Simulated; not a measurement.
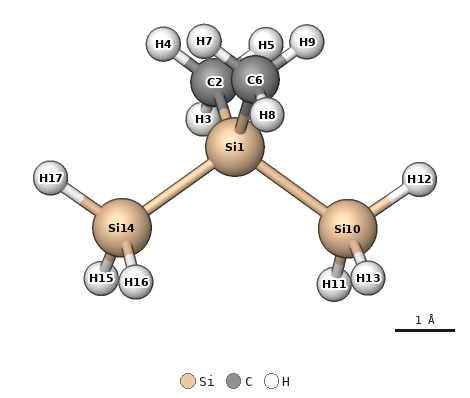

**Figure 1.** The structure as given in the input (ball-and-stick view, seen at a tilt; atoms are numbered from 1 in the order of the input).

## Molecular dynamics of C2H12Si3 (part 1 of 3)

System: C2H12Si3.
Method: RKS BLYP/6-31G.

It belongs to a series of runs on one base structure; here: dynamics from the start. Figures and captions count atoms from 1; the log counts them from 0 in places.

### Input file
```yaml
crystal:
  periodic: [false, false, false]
  atoms:
    - { symbol: Si, position_ang: [0.028804, -0.001014, 0.017614] }
    - { symbol: C, position_ang: [0.059639, -0.132539, 1.960861] }
    - { symbol: H, position_ang: [-0.961745, -0.201494, 2.369063] }
    - { symbol: H, position_ang: [0.620804, -1.028357, 2.276229] }
    - { symbol: H, position_ang: [0.548978, 0.754522, 2.397304] }
    - { symbol: C, position_ang: [1.853286, 0.118572, -0.654296] }
    - { symbol: H, position_ang: [2.429322, -0.775033, -0.360253] }
    - { symbol: H, position_ang: [1.866221, 0.193522, -1.753762] }
    - { symbol: H, position_ang: [2.357327, 1.007918, -0.239727] }
    - { symbol: Si, position_ang: [-1.18859, 1.966861, -0.63023] }
    - { symbol: H, position_ang: [-2.630613, 1.908506, -0.169687] }
    - { symbol: H, position_ang: [-0.569904, 3.214111, -0.028589] }
    - { symbol: H, position_ang: [-1.196233, 2.144618, -2.13469] }
    - { symbol: Si, position_ang: [-1.033097, -1.953562, -0.895896] }
    - { symbol: H, position_ang: [-2.434321, -2.130302, -0.347798] }
    - { symbol: H, position_ang: [-1.139241, -1.87693, -2.40512] }
    - { symbol: H, position_ang: [-0.252035, -3.209299, -0.559023] }
basis:
  gaussian: { orbitals: "6-31G" }
hamiltonian:
  xc: blyp
md:
  timestep: 0.5
  n_steps: 300
  ensemble: nvt_langevin
  temperature: 3000.0
  initial_velocities: maxwell_boltzmann
  seed: 992681
  friction: 0.001
```

Hardware: 2 threads of Arm Neoverse V2, 24 GiB of memory available, shared host.

Run as:
```bash
dft run input.yaml --threads 2 --pin off --max-ram 3072MiB --backend cpu --events-out ev --progress --plain --runs-dir out
```

### Output
```
Engine: dft, aarch64-unknown-linux-gnu
Functional definition: BLYP
  parameter beta = 0.0042
  parameter a = 0.04918
  parameter b = 0.132
  parameter c = 0.2533
  parameter d = 0.349
  exchange = b88_x(beta = beta)
  correlation = lyp_c(a = a, b = b, c = c, d = d)
1122 factors; integrals over basis functions are off by at most 1.7e-4 eV
mean field evaluation 1: about -25885.0674 eV, gradient 6.8e1 eV
mean field evaluation 2: about -25867.9868 eV, gradient 9.5e1 eV
mean field evaluation 4: about -25896.5338 eV, gradient 3.9e0 eV
mean field evaluation 8: about -25896.5908 eV, gradient 3.4e-2 eV
mean field -25896.59084862 eV, -951.6821603470 hartree, gradient 2.3e-5 eV, S^2 0.000000; 0 other end points of the search recorded, 0 dependent functions left out
the calculation of the forces begins
reference -25896.59125714 eV, -951.6821753599 hartree; 33, 33 occupied and 48, 48 virtual orbitals, 1122 factors
md step     0: t =     0.00 fs  T =  2823.5 K  F+E_penalty+E_count = -25896.59084862 eV  E_kin = 6.204480 eV  (24 SCF iters)
these checks for a lower state are left out or cut short: starts, cluster_reference, orbital_swaps, neighbouring_geometries, increment
1122 factors; integrals over basis functions are off by at most 1.8e-4 eV
mean field evaluation 16: about -25896.4208 eV, gradient 3.0e0 eV
mean field -25896.44519335 eV, -951.6768076147 hartree, gradient 4.1e-5 eV, S^2 0.000000; 0 other end points of the search recorded, 0 dependent functions left out
the calculation of the forces begins
reference -25896.44560271 eV, -951.6768226583 hartree; 33, 33 occupied and 48, 48 virtual orbitals, 1122 factors
md step     1: t =     0.50 fs  T =  2749.5 K  F+E_penalty+E_count = -25896.44519335 eV  E_kin = 6.041836 eV  (23 SCF iters)
[... from here on the SCF iterations and repeated set-up lines of each step are left out, up to the last step ...]
md step     2: t =     1.00 fs  T =  2552.4 K  F+E_penalty+E_count = -25896.04666756 eV  E_kin = 5.608776 eV  (23 SCF iters)
md step     3: t =     1.50 fs  T =  2296.0 K  F+E_penalty+E_count = -25895.48082757 eV  E_kin = 5.045192 eV  (23 SCF iters)
md step     4: t =     2.00 fs  T =  2039.3 K  F+E_penalty+E_count = -25894.85589754 eV  E_kin = 4.481129 eV  (24 SCF iters)
md step     5: t =     2.50 fs  T =  1794.8 K  F+E_penalty+E_count = -25894.26903838 eV  E_kin = 3.943926 eV  (24 SCF iters)
md step     6: t =     3.00 fs  T =  1564.5 K  F+E_penalty+E_count = -25893.78901136 eV  E_kin = 3.437794 eV  (24 SCF iters)
md step     7: t =     3.50 fs  T =  1409.6 K  F+E_penalty+E_count = -25893.44573518 eV  E_kin = 3.097496 eV  (24 SCF iters)
md step     8: t =     4.00 fs  T =  1317.9 K  F+E_penalty+E_count = -25893.24001838 eV  E_kin = 2.895915 eV  (24 SCF iters)
md step     9: t =     4.50 fs  T =  1296.2 K  F+E_penalty+E_count = -25893.14719408 eV  E_kin = 2.848317 eV  (24 SCF iters)
md step    10: t =     5.00 fs  T =  1291.3 K  F+E_penalty+E_count = -25893.13733626 eV  E_kin = 2.837617 eV  (25 SCF iters)
md step    11: t =     5.50 fs  T =  1345.1 K  F+E_penalty+E_count = -25893.19351742 eV  E_kin = 2.955752 eV  (24 SCF iters)
md step    12: t =     6.00 fs  T =  1388.3 K  F+E_penalty+E_count = -25893.29623187 eV  E_kin = 3.050594 eV  (24 SCF iters)
md step    13: t =     6.50 fs  T =  1424.7 K  F+E_penalty+E_count = -25893.43632621 eV  E_kin = 3.130595 eV  (24 SCF iters)
md step    14: t =     7.00 fs  T =  1509.3 K  F+E_penalty+E_count = -25893.59200123 eV  E_kin = 3.316569 eV  (24 SCF iters)
md step    15: t =     7.50 fs  T =  1565.0 K  F+E_penalty+E_count = -25893.71716293 eV  E_kin = 3.439003 eV  (24 SCF iters)
md step    16: t =     8.00 fs  T =  1616.0 K  F+E_penalty+E_count = -25893.77518147 eV  E_kin = 3.551055 eV  (24 SCF iters)
md step    17: t =     8.50 fs  T =  1625.9 K  F+E_penalty+E_count = -25893.75508528 eV  E_kin = 3.572727 eV  (24 SCF iters)
md step    18: t =     9.00 fs  T =  1606.3 K  F+E_penalty+E_count = -25893.68964875 eV  E_kin = 3.529699 eV  (24 SCF iters)
md step    19: t =     9.50 fs  T =  1598.6 K  F+E_penalty+E_count = -25893.67075009 eV  E_kin = 3.512897 eV  (24 SCF iters)
md step    20: t =    10.00 fs  T =  1614.3 K  F+E_penalty+E_count = -25893.77456489 eV  E_kin = 3.547214 eV  (26 SCF iters)
md step    21: t =    10.50 fs  T =  1698.0 K  F+E_penalty+E_count = -25893.97515593 eV  E_kin = 3.731118 eV  (23 SCF iters)
md step    22: t =    11.00 fs  T =  1822.3 K  F+E_penalty+E_count = -25894.16533085 eV  E_kin = 4.004251 eV  (23 SCF iters)
md step    23: t =    11.50 fs  T =  1848.7 K  F+E_penalty+E_count = -25894.22913158 eV  E_kin = 4.062445 eV  (23 SCF iters)
md step    24: t =    12.00 fs  T =  1818.7 K  F+E_penalty+E_count = -25894.10947622 eV  E_kin = 3.996527 eV  (23 SCF iters)
md step    25: t =    12.50 fs  T =  1681.9 K  F+E_penalty+E_count = -25893.83646309 eV  E_kin = 3.695790 eV  (23 SCF iters)
md step    26: t =    13.00 fs  T =  1492.9 K  F+E_penalty+E_count = -25893.49147228 eV  E_kin = 3.280621 eV  (23 SCF iters)
md step    27: t =    13.50 fs  T =  1340.5 K  F+E_penalty+E_count = -25893.15560632 eV  E_kin = 2.945747 eV  (24 SCF iters)
md step    28: t =    14.00 fs  T =  1205.2 K  F+E_penalty+E_count = -25892.89089417 eV  E_kin = 2.648226 eV  (24 SCF iters)
md step    29: t =    14.50 fs  T =  1100.3 K  F+E_penalty+E_count = -25892.72117206 eV  E_kin = 2.417733 eV  (24 SCF iters)
md step    30: t =    15.00 fs  T =  1055.7 K  F+E_penalty+E_count = -25892.63456141 eV  E_kin = 2.319839 eV  (25 SCF iters)
md step    31: t =    15.50 fs  T =  1045.2 K  F+E_penalty+E_count = -25892.60909087 eV  E_kin = 2.296807 eV  (24 SCF iters)
md step    32: t =    16.00 fs  T =  1036.4 K  F+E_penalty+E_count = -25892.63099013 eV  E_kin = 2.277308 eV  (24 SCF iters)
md step    33: t =    16.50 fs  T =  1074.0 K  F+E_penalty+E_count = -25892.69498618 eV  E_kin = 2.360114 eV  (24 SCF iters)
md step    34: t =    17.00 fs  T =  1106.6 K  F+E_penalty+E_count = -25892.79915113 eV  E_kin = 2.431698 eV  (24 SCF iters)
md step    35: t =    17.50 fs  T =  1172.2 K  F+E_penalty+E_count = -25892.93668842 eV  E_kin = 2.575896 eV  (24 SCF iters)
md step    36: t =    18.00 fs  T =  1221.1 K  F+E_penalty+E_count = -25893.10121549 eV  E_kin = 2.683245 eV  (24 SCF iters)
md step    37: t =    18.50 fs  T =  1304.5 K  F+E_penalty+E_count = -25893.28043220 eV  E_kin = 2.866576 eV  (24 SCF iters)
md step    38: t =    19.00 fs  T =  1384.8 K  F+E_penalty+E_count = -25893.44959854 eV  E_kin = 3.042990 eV  (24 SCF iters)
md step    39: t =    19.50 fs  T =  1462.2 K  F+E_penalty+E_count = -25893.58481580 eV  E_kin = 3.212983 eV  (24 SCF iters)
md step    40: t =    20.00 fs  T =  1480.1 K  F+E_penalty+E_count = -25893.65558222 eV  E_kin = 3.252321 eV  (24 SCF iters)
md step    41: t =    20.50 fs  T =  1465.0 K  F+E_penalty+E_count = -25893.65480641 eV  E_kin = 3.219114 eV  (24 SCF iters)
md step    42: t =    21.00 fs  T =  1474.6 K  F+E_penalty+E_count = -25893.63356836 eV  E_kin = 3.240386 eV  (26 SCF iters)
md step    43: t =    21.50 fs  T =  1487.9 K  F+E_penalty+E_count = -25893.69800723 eV  E_kin = 3.269513 eV  (23 SCF iters)
md step    44: t =    22.00 fs  T =  1603.7 K  F+E_penalty+E_count = -25893.94333879 eV  E_kin = 3.524069 eV  (23 SCF iters)
md step    45: t =    22.50 fs  T =  1824.2 K  F+E_penalty+E_count = -25894.35997729 eV  E_kin = 4.008541 eV  (24 SCF iters)
md step    46: t =    23.00 fs  T =  2014.7 K  F+E_penalty+E_count = -25894.80582973 eV  E_kin = 4.427228 eV  (24 SCF iters)
md step    47: t =    23.50 fs  T =  2127.7 K  F+E_penalty+E_count = -25895.09559492 eV  E_kin = 4.675458 eV  (24 SCF iters)
md step    48: t =    24.00 fs  T =  2183.7 K  F+E_penalty+E_count = -25895.13771268 eV  E_kin = 4.798424 eV  (24 SCF iters)
md step    49: t =    24.50 fs  T =  2079.5 K  F+E_penalty+E_count = -25894.95842529 eV  E_kin = 4.569439 eV  (24 SCF iters)
md step    50: t =    25.00 fs  T =  1964.3 K  F+E_penalty+E_count = -25894.64370431 eV  E_kin = 4.316309 eV  (24 SCF iters)
md step    51: t =    25.50 fs  T =  1773.9 K  F+E_penalty+E_count = -25894.27334315 eV  E_kin = 3.898109 eV  (24 SCF iters)
md step    52: t =    26.00 fs  T =  1608.6 K  F+E_penalty+E_count = -25893.89932828 eV  E_kin = 3.534697 eV  (24 SCF iters)
md step    53: t =    26.50 fs  T =  1459.8 K  F+E_penalty+E_count = -25893.54247917 eV  E_kin = 3.207790 eV  (24 SCF iters)
md step    54: t =    27.00 fs  T =  1309.6 K  F+E_penalty+E_count = -25893.22079482 eV  E_kin = 2.877788 eV  (24 SCF iters)
md step    55: t =    27.50 fs  T =  1204.4 K  F+E_penalty+E_count = -25892.95665772 eV  E_kin = 2.646593 eV  (24 SCF iters)
md step    56: t =    28.00 fs  T =  1117.4 K  F+E_penalty+E_count = -25892.78077912 eV  E_kin = 2.455494 eV  (24 SCF iters)
md step    57: t =    28.50 fs  T =  1091.8 K  F+E_penalty+E_count = -25892.71883340 eV  E_kin = 2.399244 eV  (24 SCF iters)
md step    58: t =    29.00 fs  T =  1115.1 K  F+E_penalty+E_count = -25892.77538393 eV  E_kin = 2.450425 eV  (24 SCF iters)
md step    59: t =    29.50 fs  T =  1180.0 K  F+E_penalty+E_count = -25892.94952749 eV  E_kin = 2.592993 eV  (24 SCF iters)
md step    60: t =    30.00 fs  T =  1318.9 K  F+E_penalty+E_count = -25893.22761593 eV  E_kin = 2.898235 eV  (24 SCF iters)
md step    61: t =    30.50 fs  T =  1483.9 K  F+E_penalty+E_count = -25893.56672740 eV  E_kin = 3.260763 eV  (24 SCF iters)
md step    62: t =    31.00 fs  T =  1634.3 K  F+E_penalty+E_count = -25893.89981099 eV  E_kin = 3.591307 eV  (24 SCF iters)
md step    63: t =    31.50 fs  T =  1752.3 K  F+E_penalty+E_count = -25894.15365331 eV  E_kin = 3.850641 eV  (24 SCF iters)
md step    64: t =    32.00 fs  T =  1789.0 K  F+E_penalty+E_count = -25894.27416662 eV  E_kin = 3.931270 eV  (26 SCF iters)
md step    65: t =    32.50 fs  T =  1770.8 K  F+E_penalty+E_count = -25894.26689826 eV  E_kin = 3.891242 eV  (23 SCF iters)
md step    66: t =    33.00 fs  T =  1762.1 K  F+E_penalty+E_count = -25894.21853574 eV  E_kin = 3.872080 eV  (23 SCF iters)
md step    67: t =    33.50 fs  T =  1738.5 K  F+E_penalty+E_count = -25894.25926282 eV  E_kin = 3.820224 eV  (23 SCF iters)
md step    68: t =    34.00 fs  T =  1831.9 K  F+E_penalty+E_count = -25894.46286347 eV  E_kin = 4.025348 eV  (23 SCF iters)
md step    69: t =    34.50 fs  T =  1969.3 K  F+E_penalty+E_count = -25894.76563158 eV  E_kin = 4.327304 eV  (24 SCF iters)
md step    70: t =    35.00 fs  T =  2137.8 K  F+E_penalty+E_count = -25895.01721430 eV  E_kin = 4.697571 eV  (24 SCF iters)
md step    71: t =    35.50 fs  T =  2129.4 K  F+E_penalty+E_count = -25895.09365846 eV  E_kin = 4.679295 eV  (24 SCF iters)
md step    72: t =    36.00 fs  T =  2051.3 K  F+E_penalty+E_count = -25894.96410897 eV  E_kin = 4.507621 eV  (24 SCF iters)
md step    73: t =    36.50 fs  T =  1927.8 K  F+E_penalty+E_count = -25894.66468221 eV  E_kin = 4.236100 eV  (24 SCF iters)
md step    74: t =    37.00 fs  T =  1767.6 K  F+E_penalty+E_count = -25894.26236759 eV  E_kin = 3.884125 eV  (24 SCF iters)
md step    75: t =    37.50 fs  T =  1587.3 K  F+E_penalty+E_count = -25893.83592999 eV  E_kin = 3.487958 eV  (24 SCF iters)
md step    76: t =    38.00 fs  T =  1402.6 K  F+E_penalty+E_count = -25893.45181251 eV  E_kin = 3.081999 eV  (24 SCF iters)
md step    77: t =    38.50 fs  T =  1294.4 K  F+E_penalty+E_count = -25893.14694899 eV  E_kin = 2.844268 eV  (24 SCF iters)
md step    78: t =    39.00 fs  T =  1205.0 K  F+E_penalty+E_count = -25892.94501711 eV  E_kin = 2.647843 eV  (24 SCF iters)
md step    79: t =    39.50 fs  T =  1141.9 K  F+E_penalty+E_count = -25892.85474970 eV  E_kin = 2.509291 eV  (24 SCF iters)
md step    80: t =    40.00 fs  T =  1134.9 K  F+E_penalty+E_count = -25892.87596523 eV  E_kin = 2.493815 eV  (24 SCF iters)
md step    81: t =    40.50 fs  T =  1173.6 K  F+E_penalty+E_count = -25892.99451688 eV  E_kin = 2.578883 eV  (25 SCF iters)
md step    82: t =    41.00 fs  T =  1261.2 K  F+E_penalty+E_count = -25893.18180273 eV  E_kin = 2.771356 eV  (25 SCF iters)
md step    83: t =    41.50 fs  T =  1361.4 K  F+E_penalty+E_count = -25893.42101287 eV  E_kin = 2.991475 eV  (24 SCF iters)
md step    84: t =    42.00 fs  T =  1460.1 K  F+E_penalty+E_count = -25893.69576646 eV  E_kin = 3.208419 eV  (24 SCF iters)
md step    85: t =    42.50 fs  T =  1602.3 K  F+E_penalty+E_count = -25893.97310769 eV  E_kin = 3.520850 eV  (24 SCF iters)
md step    86: t =    43.00 fs  T =  1730.0 K  F+E_penalty+E_count = -25894.19462554 eV  E_kin = 3.801526 eV  (26 SCF iters)
md step    87: t =    43.50 fs  T =  1789.7 K  F+E_penalty+E_count = -25894.28599472 eV  E_kin = 3.932735 eV  (24 SCF iters)
md step    88: t =    44.00 fs  T =  1756.2 K  F+E_penalty+E_count = -25894.19332752 eV  E_kin = 3.859199 eV  (24 SCF iters)
md step    89: t =    44.50 fs  T =  1644.5 K  F+E_penalty+E_count = -25893.93115352 eV  E_kin = 3.613717 eV  (24 SCF iters)
md step    90: t =    45.00 fs  T =  1505.1 K  F+E_penalty+E_count = -25893.61464175 eV  E_kin = 3.307284 eV  (23 SCF iters)
md step    91: t =    45.50 fs  T =  1413.9 K  F+E_penalty+E_count = -25893.42837698 eV  E_kin = 3.106837 eV  (23 SCF iters)
md step    92: t =    46.00 fs  T =  1449.8 K  F+E_penalty+E_count = -25893.51563548 eV  E_kin = 3.185778 eV  (23 SCF iters)
md step    93: t =    46.50 fs  T =  1578.9 K  F+E_penalty+E_count = -25893.82353953 eV  E_kin = 3.469489 eV  (24 SCF iters)
md step    94: t =    47.00 fs  T =  1700.4 K  F+E_penalty+E_count = -25894.13469548 eV  E_kin = 3.736439 eV  (24 SCF iters)
md step    95: t =    47.50 fs  T =  1778.0 K  F+E_penalty+E_count = -25894.27169928 eV  E_kin = 3.907044 eV  (24 SCF iters)
md step    96: t =    48.00 fs  T =  1721.4 K  F+E_penalty+E_count = -25894.19494003 eV  E_kin = 3.782673 eV  (24 SCF iters)
md step    97: t =    48.50 fs  T =  1640.0 K  F+E_penalty+E_count = -25893.95850056 eV  E_kin = 3.603706 eV  (24 SCF iters)
md step    98: t =    49.00 fs  T =  1477.6 K  F+E_penalty+E_count = -25893.63994583 eV  E_kin = 3.246941 eV  (24 SCF iters)
md step    99: t =    49.50 fs  T =  1304.5 K  F+E_penalty+E_count = -25893.29624145 eV  E_kin = 2.866540 eV  (24 SCF iters)
md step   100: t =    50.00 fs  T =  1181.5 K  F+E_penalty+E_count = -25892.95374598 eV  E_kin = 2.596227 eV  (24 SCF iters)
md step   101: t =    50.50 fs  T =  1031.9 K  F+E_penalty+E_count = -25892.62907140 eV  E_kin = 2.267556 eV  (25 SCF iters)
md step   102: t =    51.00 fs  T =   906.4 K  F+E_penalty+E_count = -25892.34520425 eV  E_kin = 1.991811 eV  (25 SCF iters)
md step   103: t =    51.50 fs  T =   797.2 K  F+E_penalty+E_count = -25892.12204140 eV  E_kin = 1.751798 eV  (26 SCF iters)
md step   104: t =    52.00 fs  T =   778.9 K  F+E_penalty+E_count = -25891.98219327 eV  E_kin = 1.711595 eV  (25 SCF iters)
md step   105: t =    52.50 fs  T =   771.6 K  F+E_penalty+E_count = -25891.95457519 eV  E_kin = 1.695584 eV  (24 SCF iters)
md step   106: t =    53.00 fs  T =   833.0 K  F+E_penalty+E_count = -25892.06330594 eV  E_kin = 1.830516 eV  (25 SCF iters)
md step   107: t =    53.50 fs  T =   967.8 K  F+E_penalty+E_count = -25892.31954922 eV  E_kin = 2.126718 eV  (24 SCF iters)
md step   108: t =    54.00 fs  T =  1134.5 K  F+E_penalty+E_count = -25892.70361897 eV  E_kin = 2.492941 eV  (27 SCF iters)
md step   109: t =    54.50 fs  T =  1368.5 K  F+E_penalty+E_count = -25893.16832458 eV  E_kin = 3.007272 eV  (24 SCF iters)
md step   110: t =    55.00 fs  T =  1581.0 K  F+E_penalty+E_count = -25893.62333871 eV  E_kin = 3.474165 eV  (24 SCF iters)
md step   111: t =    55.50 fs  T =  1746.7 K  F+E_penalty+E_count = -25893.94570737 eV  E_kin = 3.838261 eV  (24 SCF iters)
md step   112: t =    56.00 fs  T =  1766.9 K  F+E_penalty+E_count = -25894.03604223 eV  E_kin = 3.882678 eV  (24 SCF iters)
md step   113: t =    56.50 fs  T =  1707.0 K  F+E_penalty+E_count = -25893.90449815 eV  E_kin = 3.750931 eV  (24 SCF iters)
md step   114: t =    57.00 fs  T =  1630.1 K  F+E_penalty+E_count = -25893.70690309 eV  E_kin = 3.582095 eV  (24 SCF iters)
md step   115: t =    57.50 fs  T =  1629.3 K  F+E_penalty+E_count = -25893.65811751 eV  E_kin = 3.580258 eV  (24 SCF iters)
md step   116: t =    58.00 fs  T =  1712.3 K  F+E_penalty+E_count = -25893.86624531 eV  E_kin = 3.762597 eV  (23 SCF iters)
md step   117: t =    58.50 fs  T =  1865.6 K  F+E_penalty+E_count = -25894.22595124 eV  E_kin = 4.099580 eV  (23 SCF iters)
md step   118: t =    59.00 fs  T =  2038.0 K  F+E_penalty+E_count = -25894.53632989 eV  E_kin = 4.478250 eV  (23 SCF iters)
md step   119: t =    59.50 fs  T =  2103.1 K  F+E_penalty+E_count = -25894.65518649 eV  E_kin = 4.621434 eV  (23 SCF iters)
md step   120: t =    60.00 fs  T =  2031.7 K  F+E_penalty+E_count = -25894.55322980 eV  E_kin = 4.464475 eV  (23 SCF iters)
md step   121: t =    60.50 fs  T =  1887.7 K  F+E_penalty+E_count = -25894.28038112 eV  E_kin = 4.148021 eV  (24 SCF iters)
md step   122: t =    61.00 fs  T =  1729.7 K  F+E_penalty+E_count = -25893.90870373 eV  E_kin = 3.800911 eV  (25 SCF iters)
md step   123: t =    61.50 fs  T =  1577.4 K  F+E_penalty+E_count = -25893.50627610 eV  E_kin = 3.466213 eV  (25 SCF iters)
md step   124: t =    62.00 fs  T =  1413.3 K  F+E_penalty+E_count = -25893.12368853 eV  E_kin = 3.105680 eV  (25 SCF iters)
md step   125: t =    62.50 fs  T =  1246.5 K  F+E_penalty+E_count = -25892.79872579 eV  E_kin = 2.739173 eV  (25 SCF iters)
md step   126: t =    63.00 fs  T =  1147.6 K  F+E_penalty+E_count = -25892.56141452 eV  E_kin = 2.521654 eV  (25 SCF iters)
md step   127: t =    63.50 fs  T =  1090.5 K  F+E_penalty+E_count = -25892.42586925 eV  E_kin = 2.396250 eV  (25 SCF iters)
md step   128: t =    64.00 fs  T =  1109.1 K  F+E_penalty+E_count = -25892.40375396 eV  E_kin = 2.437198 eV  (25 SCF iters)
md step   129: t =    64.50 fs  T =  1170.8 K  F+E_penalty+E_count = -25892.50805994 eV  E_kin = 2.572766 eV  (25 SCF iters)
md step   130: t =    65.00 fs  T =  1284.0 K  F+E_penalty+E_count = -25892.74026674 eV  E_kin = 2.821397 eV  (24 SCF iters)
md step   131: t =    65.50 fs  T =  1465.1 K  F+E_penalty+E_count = -25893.08461715 eV  E_kin = 3.219547 eV  (27 SCF iters)
md step   132: t =    66.00 fs  T =  1644.3 K  F+E_penalty+E_count = -25893.50042640 eV  E_kin = 3.613279 eV  (25 SCF iters)
md step   133: t =    66.50 fs  T =  1840.2 K  F+E_penalty+E_count = -25893.92506095 eV  E_kin = 4.043759 eV  (25 SCF iters)
md step   134: t =    67.00 fs  T =  1957.3 K  F+E_penalty+E_count = -25894.26673070 eV  E_kin = 4.300991 eV  (24 SCF iters)
md step   135: t =    67.50 fs  T =  1997.9 K  F+E_penalty+E_count = -25894.42239677 eV  E_kin = 4.390130 eV  (24 SCF iters)
md step   136: t =    68.00 fs  T =  1970.1 K  F+E_penalty+E_count = -25894.31235866 eV  E_kin = 4.329156 eV  (25 SCF iters)
md step   137: t =    68.50 fs  T =  1816.5 K  F+E_penalty+E_count = -25893.93027696 eV  E_kin = 3.991525 eV  (24 SCF iters)
md step   138: t =    69.00 fs  T =  1592.3 K  F+E_penalty+E_count = -25893.39666396 eV  E_kin = 3.498922 eV  (25 SCF iters)
md step   139: t =    69.50 fs  T =  1414.1 K  F+E_penalty+E_count = -25892.95117638 eV  E_kin = 3.107420 eV  (24 SCF iters)
md step   140: t =    70.00 fs  T =  1326.3 K  F+E_penalty+E_count = -25892.82063134 eV  E_kin = 2.914471 eV  (23 SCF iters)
md step   141: t =    70.50 fs  T =  1425.1 K  F+E_penalty+E_count = -25893.04920101 eV  E_kin = 3.131639 eV  (24 SCF iters)
md step   142: t =    71.00 fs  T =  1598.2 K  F+E_penalty+E_count = -25893.45125160 eV  E_kin = 3.511983 eV  (24 SCF iters)
md step   143: t =    71.50 fs  T =  1753.5 K  F+E_penalty+E_count = -25893.77970358 eV  E_kin = 3.853259 eV  (25 SCF iters)
md step   144: t =    72.00 fs  T =  1835.0 K  F+E_penalty+E_count = -25893.88645708 eV  E_kin = 4.032324 eV  (24 SCF iters)
md step   145: t =    72.50 fs  T =  1741.8 K  F+E_penalty+E_count = -25893.75169736 eV  E_kin = 3.827550 eV  (25 SCF iters)
md step   146: t =    73.00 fs  T =  1576.8 K  F+E_penalty+E_count = -25893.43713052 eV  E_kin = 3.464921 eV  (25 SCF iters)
```

Timing: the BLYP/6-31G dynamics run behind this (17 atoms in its input) took 13 min of wall time on 2 threads of Arm Neoverse V2. The machine was shared, so the time is rough. The program was a development build.
